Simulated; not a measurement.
**One crystal, many levels of theory: PtS2/PtS2 (1T bilayer)**

Aim: the gap of PtS2/PtS2 (1T bilayer) at several levels of theory on one structure, with the time that each takes.

Method: density functionals, hybrids and G0W0, plane waves, PAW.

### 1. The structure

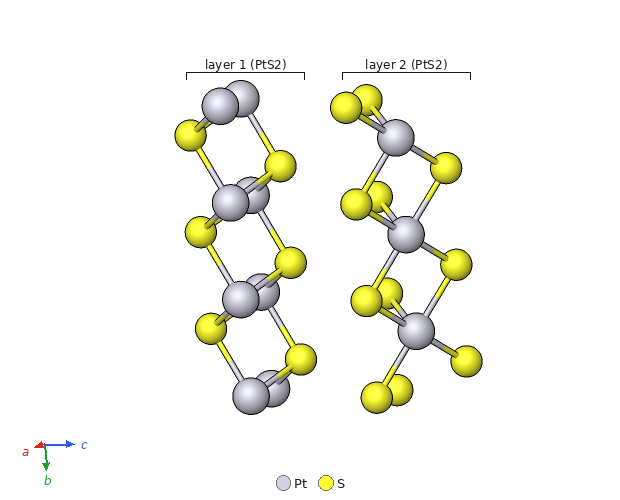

The cell as given, from the side, with the c axis across the page (platinum light grey, sulfur yellow). 1×3×1 cells are drawn. Bonds to atoms that aren't drawn are left out. Some periodic images of atoms are drawn too.

The cell holds 6 atoms: 2 Pt and 4 S. Its edges and angles: a = 3.548 Å, b = 3.548 Å, c = 38.400 Å, α = 90.0°, β = 90.0°, γ = 120.0°. Regions: layer 1 (PtS2), 3 atoms (1 Pt and 2 S); layer 2 (PtS2), 3 atoms (1 Pt and 2 S). Vacuum lies along c.

The structure was relaxed with PBE-D3(BJ). At the settings of the band run the largest force is still 0.10 eV/Å. The runs that relaxed it are not among those shown. Spin-orbit coupling is left out unless a step names it. The Coulomb interaction is cut off across the vacuum.

The logs state that the PAW files were generated under PBE.

### 2. PBE on the 6×6×1 mesh

Levels along a band path and on the mesh show where this functional puts the band edges.

This step: DFT, PBE, plane waves, PAW; PAW set soft_1.

input.yaml

```yaml
crystal:
  lattice:
    - [3.5482056439, 0.0, 0.0]
    - [-1.774102822, 3.0728362255, 0.0]
    - [0.0, 0.0, 38.4]
  atoms:
    - { symbol: Pt, position: [0.0, 0.0, 0.4332289893] }
    - { symbol: S, position: [0.3333333333, 0.6666666667, 0.4652881175] }
    - { symbol: S, position: [0.6666666667, 0.3333333333, 0.400925921] }
    - { symbol: Pt, position: [0.6666666667, 0.3333333333, 0.5667291691] }
    - { symbol: S, position: [0.3333333333, 0.6666666667, 0.599074079] }
    - { symbol: S, position: [0.0, 0.0, 0.5348263954] }
  periodic: [true, true, false]
kpoints:
  mp_grid: { grid: [6, 6, 1] }
  band_path:
    path:
      - [0, 0, 0]
      - [0.5, 0, 0]
      - [0.3333333333333, 0.3333333333333, 0]
      - [0, 0, 0]
    npoints: 10
hamiltonian:
  xc: pbe
  pseudopotentials: { kind: paw, paw: { folder: soft_1 } }
scf:
  occupations: { method: fermi_dirac, width: 0.02 }
  n_extra_bands: 6
output:
  eigenvalues: true
  forces: true
  stress: true
  write_density: true
  write_potential: true
  elf: true
  volumetric_format: npy
```

On the command line:

```
$ dft run input.yaml --threads 4 --pin off --max-ram 17510MiB --backend cpu --events-out ev --progress --plain --runs-dir out
```

Numbers of over 12 decimals in the logs are rounded to 6 here.

Log:

```text
scf.n_extra_bands = 6 over 30 filled bands (N_el = 60.0): the run solves 36 bands
Engine: dft, aarch64-unknown-linux-gnu
Pseudopotentials: kind: paw
Pseudopotential: Pt, paw, valence charge 18, recommended cutoff 420 eV (normal), soft_1/Pt.paw
Pseudopotential: S, paw, valence charge 6, recommended cutoff 420 eV (normal), soft_1/S.paw
Functional definition: PBE
  parameter kappa = 0.804
  parameter beta = 0.066725
  exchange = pbe_x(kappa = kappa, mu = beta*pi^2/3)
  correlation = pbe_c(beta = beta)
Crystal: 6 atoms, lattice volume = 418.677 Å³
Basis set: ecut = 420 eV, 8067 PW (Γ), exchange–correlation on 48×48×540 points (8 copies of the dense FFT grid, shifted against one another)
Bands: 36, of which v1, the nominal top of the filled ones, is band 30 counted from 1 (29 counted from 0)
Symmetry: 6 space group operations
Space group: P3m1 (ITA 156), of the structure as read, at distance tolerance 7.5e-5 Å
k-points: 7 of 36 (time reversal used)
Non-local potential: Pt, projectors of the file, l = 0: 3, l = 1: 2, l = 2: 2, l = 3: 1
Non-local potential: S, projectors of the file, l = 0: 2, l = 1: 2, l = 2: 1
PAW form: soft (Blöchl's): semilocal exchange-correlation on the pseudo side does not see the compensation charge
PAW one-centre angular grid: Pt, 590 points (default); XC on 64 Gauss nodes
PAW one-centre angular grid: S, 110 points (default); XC on 64 Gauss nodes
Initial density: superposition of atomic densities (neutral atoms: chi_scale 0, normalization atom)
Initial wavefunctions: pseudopotential atomic-orbital guess
Functional: x = pbe(κ = 0.804, μ = 0.219515), c = pbe(β = 0.066725)
SCF iter   1: F=—  HF=-28662.434955 eV  |F-HF|=—  |Δ(HF+E_count)|=         —  Δρ=5.23e-2  dr2=1.40e1  ethr=3.10e-3  ⟨swp⟩=18.4  Hψ=2101  notcnv=0
preconditioner: auto → Resta (q_TF=auto, 1.974 Å⁻¹)  ε∞=3.0  [insulator: Δε(μ)=1.590 eV  Ē_g=8.525 eV  σ=0.020 eV  W_gap=1.00  n_scr=24 (ndim 8)  ℏωp=12.0 eV  f_vac=0.709  D(μ)=0.00/eV (n_scr^D=0)  ε∞_Penn≈3.0  vacuum switching on, ρ_ref=5.3e-3 e/Å³]
SCF iter   2: F=—  HF=-28660.739992 eV  |F-HF|=—  |Δ(HF+E_count)|=    1.69e0  Δρ=2.66e-2  dr2=4.95e0  ethr=3.10e-3  ⟨swp⟩=4.6  Hψ=831  notcnv=0  defer=14
SCF iter   3: F=—  HF=-28659.804109 eV  |F-HF|=—  |Δ(HF+E_count)|=   9.36e-1  Δρ=1.09e-2  dr2=1.80e-1  ethr=3.10e-3  ⟨swp⟩=4.3  Hψ=627  notcnv=0  defer=13
SCF iter   4: F=—  HF=-28659.867590 eV  |F-HF|=—  |Δ(HF+E_count)|=   6.35e-2  Δρ=4.62e-3  dr2=8.47e-1  ethr=3.00e-4  ⟨swp⟩=4.6  Hψ=667  notcnv=0  defer=14
SCF iter   5: F=—  HF=-28659.801809 eV  |F-HF|=—  |Δ(HF+E_count)|=   6.58e-2  Δρ=1.48e-3  dr2=1.34e-2  ethr=3.00e-4  ⟨swp⟩=4.0  Hψ=462  notcnv=0  defer=14
SCF iter   6: F=—  HF=-28659.801898 eV  |F-HF|=—  |Δ(HF+E_count)|=   8.83e-5  Δρ=6.53e-4  dr2=1.21e-2  ethr=2.23e-5  ⟨swp⟩=3.6  Hψ=622  notcnv=0  defer=14
SCF iter   7: F=—  HF=-28659.800934 eV  |F-HF|=—  |Δ(HF+E_count)|=   9.64e-4  Δρ=2.63e-4  dr2=6.01e-4  ethr=2.01e-5  ⟨swp⟩=2.3  Hψ=317  notcnv=0  defer=14
SCF iter   8: F=—  HF=-28659.801081 eV  |F-HF|=—  |Δ(HF+E_count)|=   1.48e-4  Δρ=1.67e-4  dr2=2.20e-4  ethr=1.00e-6  ⟨swp⟩=3.1  Hψ=538  notcnv=0  defer=14
SCF iter   9: F=—  HF=-28659.801063 eV  |F-HF|=—  |Δ(HF+E_count)|=   1.86e-5  Δρ=5.49e-5  dr2=2.97e-5  ethr=3.66e-7  ⟨swp⟩=2.4  Hψ=403  notcnv=0  defer=14
SCF iter  10: F=—  HF=-28659.801076 eV  |F-HF|=—  |Δ(HF+E_count)|=   1.33e-5  Δρ=2.00e-5  dr2=3.53e-6  ethr=4.95e-8  ⟨swp⟩=3.3  Hψ=530  notcnv=0  defer=14
SCF iter  11: F=—  HF=-28659.801077 eV  |F-HF|=—  |Δ(HF+E_count)|=   1.46e-6  Δρ=5.92e-6  dr2=1.77e-7  ethr=5.88e-9  ⟨swp⟩=3.4  Hψ=540  notcnv=0  defer=14
SCF iter  12: F=-28659.801078 eV  HF=-28659.801078 eV  |F-HF|=2.60e-8  |Δ(HF+E_count)|=   2.78e-7  Δρ=1.37e-6  dr2=9.78e-9  ethr=1.67e-10  ⟨swp⟩=30.3  Hψ=3082  notcnv=0
SCF 1 converged in 12 iterations: F = -28659.801078 eV  dr2 = 9.78e-9
[...]
NSCF: frozen V_eff on 31 k-points
SCF converged after 12 iterations
Free energy (F): -28659.801078 eV
Harris-Foulkes:  -28659.801078 eV  (|F-HF|=2.60e-8)
Internal energy: -28659.801078 eV  (E = F + TS)
E sigma→0 (E₀):  -28659.801078 eV
Fermi energy:    -5.137719 eV
--- Per-component energies (eV) ---
  E_band       = -1617.598440
  E_kinetic    = 1611.631656
  E_local      = -199009.076163  (includes V_loc(G=0)·N_el)
  E_nonlocal   = 543.838589
  E_hartree    = 98390.477627
  E_xc         = -819.079696
  E_vxc        = -872.076684  (∫ρ·V_xc dr)
  E_paw        = -21400.840940  (= ΣΔE_a)
  E_vpaw       = -672.879138  (= ΣTr[D̂ρ^β])
  E_aug_tail   = 0.002225  (compensation charges beyond the density's cutoff)
  E_ewald      = 92023.245623
  E_smearing   = -0.000000  (= −TS)
  E_closure    = -0.000000  (closes the sum)
  Σ components = -28659.801078   (vs F -28659.801078, Δ=0.00e0)
--- Forces (eV/Å), atoms counted from 1 ---
  atom   1  Pt     0.00000000     0.00000000    -0.09653958
  atom   2  S     -0.00000000     0.00000000    -0.05088202
  atom   3  S      0.00000000     0.00000000    -0.09638810
  atom   4  Pt    -0.00000000    -0.00000000     0.10352184
  atom   5  S     -0.00000000    -0.00000000     0.09458995
  atom   6  S     -0.00000000    -0.00000000     0.04569516
  max |Σ_I F_I| component: 2.75e-6 eV/Å
--- 2D stress c σ (N/m, compression-positive) ---
        3.147598      -0.000000       0.000000
       -0.000000       3.147598       0.000000
        0.000000       0.000000       0.000000
  P = ½ c Tr σ = 3.1476 N/m
--- Band table (eV; the first three rows and the last of 7) ---
  k-point 0: bands = [... 26 lower, -6.7406, -6.5629, -6.5629, -6.1023, -3.2641, -3.2641, -3.0308, -3.0308, ... 2 higher]
  k-point 1: bands = [... 26 lower, -6.5917, -6.4866, -6.4267, -5.8025, -4.3265, -4.1124, -3.6299, -3.3362, ... 2 higher]
  k-point 2: bands = [... 26 lower, -7.3162, -7.1248, -6.9986, -6.5924, -4.4031, -3.7953, -3.7032, -3.3435, ... 2 higher]
  k-point 6: bands = [... 26 lower, -7.2650, -7.1302, -6.9684, -6.9553, -4.4823, -4.2774, -4.1624, -3.7953, ... 2 higher]
```

It took 8.1 s on 4 threads of Arm Neoverse V2, shared host; peak memory 0.79 GiB.

In the SCF lines HF is the Harris–Foulkes energy and dr2 the Hartree energy of the density residual, in eV; the loop may stop once dr2 is under the threshold and the program's other checks hold. Hψ counts applications of the Hamiltonian.

Numbers from this step:

```
filled bands                    : 30
gap                             : 1.036 eV
valence top at                  : k = (0.067, 0.067, 0.000)
conduction bottom at            : k = (0.250, 0.000, 0.000)
least direct gap                : 1.395 eV
cell height                     : 38.4 Å
thickness between outer atoms   : 7.609 Å
ionisation potential (top face) : 5.812 eV
electron affinity (top face)    : 4.776 eV
```

Over mesh and path the gap is 1.036 eV, from k = (0.067, 0.067, 0.000) to k = (0.250, 0.000, 0.000). The least direct gap found is 1.395 eV, at k = (0.200, 0.000, 0.000). On the 6×6×1 mesh alone the same run gives 1.320 eV, so that mesh misses an edge of PBE: 1.320 − 1.036 = +0.284 eV.

### 3. PBE+SOC on the 6×6×1 mesh

This run has two-component orbitals with spin-orbit coupling.

This step: DFT, PBE with spin-orbit coupling, plane waves, PAW; PAW set soft_1.

input.yaml, the sections that differ from step 2:

```yaml
kpoints:
  mp_grid: { grid: [6, 6, 1] }
  band_path:
    path:
      - [0.0, 0.0, 0.0]
      - [0.5, 0.0, 0.0]
      - [0.3333333333, 0.3333333333, 0.0]
      - [0.0666666667, 0.0666666667, 0.0]
      - [0.25, 0.0, 0.0]
      - [0.2, 0.0, 0.0]
    npoints: 1
hamiltonian:
  xc: pbe
  pseudopotentials: { kind: paw_fr, paw: { folder: soft_1 } }
scf:
  occupations: { method: fermi_dirac, width: 0.02 }
  n_extra_bands: 12
magnetization:
  noncollinear: true
  spin_orbit: true
# crystal, output: as in step 2
```

Log:

```text
[...]
non-collinear run that drives no moment, with spin-orbit: no starting moment large enough to seed its density (crystal.atoms[].spin), no starting occupations that ask for one, no magnetisation constraint and no magnetic field, so the semilocal B_xc is pinned to zero
Crystal: 6 atoms, lattice volume = 418.677 Å³
Basis set: ecut = 420 eV, 8067 PW (Γ), exchange–correlation on 48×48×540 points (8 copies of the dense FFT grid, shifted against one another)
Bands: 72, of which v1, the nominal top of the filled ones, is band 60 counted from 1 (59 counted from 0)
Symmetry: 6 space group operations + 6 with time reversal
[...]
k-points: 7 of 36 (time reversal used)
Projection manifold: j_resolved (fully-relativistic pseudo-atomic orbitals)
[...]
atom   2  S     -0.00000000     0.00000000    -0.03221077
  atom   3  S      0.00000000     0.00000000    -0.11709480
  atom   4  Pt    -0.00000000     0.00000000     0.11017224
  atom   5  S      0.00000000    -0.00000000     0.11504591
  atom   6  S     -0.00000000     0.00000000     0.02770134
  max |Σ_I F_I| component: 2.64e-5 eV/Å
--- 2D stress c σ (N/m, compression-positive) ---
        3.172255      -0.000000       0.000000
       -0.000000       3.172255       0.000000
        0.000000       0.000000       0.000000
  P = ½ c Tr σ = 3.1723 N/m
--- Band table (eV; the first three rows and the last of 7) ---
  k-point 0: bands = [... 56 lower, -6.4742, -6.4742, -6.0993, -6.0993, -3.3867, -3.3867, -3.1572, -3.1572, ... 8 higher]
  k-point 1: bands = [... 56 lower, -6.3589, -6.3260, -5.7928, -5.7922, -4.3333, -4.2999, -4.1259, -4.0954, ... 8 higher]
  k-point 2: bands = [... 56 lower, -6.8860, -6.8718, -6.5384, -6.5108, -4.3816, -4.3707, -3.8005, -3.7976, ... 8 higher]
  k-point 6: bands = [... 56 lower, -7.0293, -6.9261, -6.8719, -6.8652, -4.4947, -4.4101, -4.3093, -4.2074, ... 8 higher]
[key lines of the parts left out:]
SCF converged after 13 iterations
Magnetization: |M| = 0.0000 μB,  M = (+0.0000, +0.0000, +0.0000) μB
Free energy (F): -28729.201894 eV
Fermi energy:    -5.129578 eV
```

Elapsed: 37 s, on 4 threads; peak memory 2.2 GiB; 2.4 min of CPU time.

This step gave:

| Quantity | Value |
| --- | --- |
| gap | 1.053 eV |
| valence top at | k = (0.067, 0.067, 0.000) |
| conduction bottom at | k = (0.250, 0.000, 0.000) |
| least direct gap | 1.381 eV |
| cell height | 38.4 Å |
| thickness between outer atoms | 7.609 Å |
| ionisation potential (top face) | 5.800 eV |
| electron affinity (top face) | 4.747 eV |

Over mesh and listed points the gap is 1.053 eV, from k = (0.067, 0.067, 0.000) to k = (0.250, 0.000, 0.000). The least direct gap found is 1.381 eV, at k = (0.200, 0.000, 0.000). On the 6×6×1 mesh alone the same run gives 1.297 eV, so that mesh misses an edge of PBE+SOC: 1.297 − 1.053 = +0.244 eV. PBE+SOC against PBE: 1.053 − 1.036 = +0.017 eV, with the same mesh, set of files (read in its fully relativistic form for the spin-orbit run) and cutoff, and both edges at the same k points. The spin-orbit run sees mesh and listed points alone, so its gap is an upper bound: the coupling can move an edge off these points, the more so as this crystal has no centre of inversion, and the change over the zone, its sign included where it is small, is not known. The program's warnings for this run: xc potential rough in thin density.

### 4. HSE06 on the 6×6×1 mesh

HSE06 mixes in a quarter of exact exchange at short range.

This step: DFT, HSE06, plane waves, PAW; PAW set soft_1.

input.yaml: that of step 3 with these lines changed.

```diff
@@ -25,14 +25,9 @@
 hamiltonian:
-  xc: pbe
-  pseudopotentials: { kind: paw_fr, paw: { folder: soft_1 } }
+  xc: hse06
+  pseudopotentials: { kind: paw, paw: { folder: soft_1 } }
 scf:
-  occupations: { method: fermi_dirac, width: 0.02 }
-  n_extra_bands: 12
-magnetization:
-  noncollinear: true
-  spin_orbit: true
+  occupations: { method: fixed }
+  n_extra_bands: 6
 output:
   eigenvalues: true
-  forces: true
-  stress: true
   write_density: true
```

Log:

```text
[...]
davidson cushion auto → on  (no smearing: the cushion is to keep the highest requested band from converging to the state above it; pin scf.eigensolver.cushion to override)
Crystal: 6 atoms, lattice volume = 418.677 Å³
Basis set: ecut = 420 eV, 8067 PW (Γ)
Bands: 36, of which v1, the nominal top of the filled ones, is band 30 counted from 1 (29 counted from 0)
Symmetry: 6 space group operations
[...]
k-points: 7 of 36 (time reversal used)
[...]
k-point 0: bands = [... 26 lower, -7.2924, -7.0972, -7.0972, -6.6106, -3.0238, -3.0238, -2.7614, -2.7614, ... 2 higher]
  k-point 1: bands = [... 26 lower, -7.3147, -7.1438, -7.1172, -6.3831, -4.1757, -3.9403, -3.3879, -3.0601, ... 2 higher]
  k-point 2: bands = [... 26 lower, -8.1440, -7.9210, -7.7441, -7.3267, -4.2217, -3.5730, -3.4519, -3.0456, ... 2 higher]
  k-point 6: bands = [... 26 lower, -8.2996, -8.1418, -7.9353, -7.9280, -4.2749, -4.0536, -3.9199, -3.5244, ... 2 higher]
  the weakly bound empty levels are not read free of the cell's end (exact_exchange)
[key lines of the parts left out:]
Free energy (F): -28666.177127 eV
Fermi energy:    -6.383117 eV
```

Run time: 2.5 min. Hardware: 4 threads; peak memory 6 GiB; 9.3 min of CPU time.

Numbers from this step:

```
gap                             : 1.741 eV
valence top at                  : k = (0.067, 0.067, 0.000)
conduction bottom at            : k = (0.250, 0.000, 0.000)
least direct gap                : 2.141 eV
ionisation potential (top face) : 6.372 eV
electron affinity (top face)    : 4.631 eV
exact-exchange fraction         : 0.25
```

Over mesh and listed points the gap is 1.741 eV, from k = (0.067, 0.067, 0.000) to k = (0.250, 0.000, 0.000). The least direct gap found is 2.141 eV, at k = (0.200, 0.000, 0.000). On the 6×6×1 mesh alone the same run gives 2.108 eV, so that mesh misses an edge of HSE06: 2.108 − 1.741 = +0.367 eV. HSE06 against PBE: 1.741 − 1.036 = +0.705 eV, with the same mesh, files and cutoff, and both edges at the same k points. The program's warnings for this run: xc potential rough in thin density.

(Continued in part 2 of 2.)

[Paths, hosts, dates, memory and timing lines, banners, echoed tables and standing remarks are left out of the program output.]

[Logs are printed without paths, hosts, clocks, repeated set-up lines and the standing remarks that a program may print on its own settings, such as how far it seeks lower states.]

[Runs of the session that timed out or met a known fault of the program may be left out.]

[Cells called generated may have been cut or substituted from an entry of the Crystallography Open Database or the Materials Project.]

[Hosts, paths, dates, database ids (printed as entryN), source tags and the programs' standing remarks are cut or masked in the printed files.]
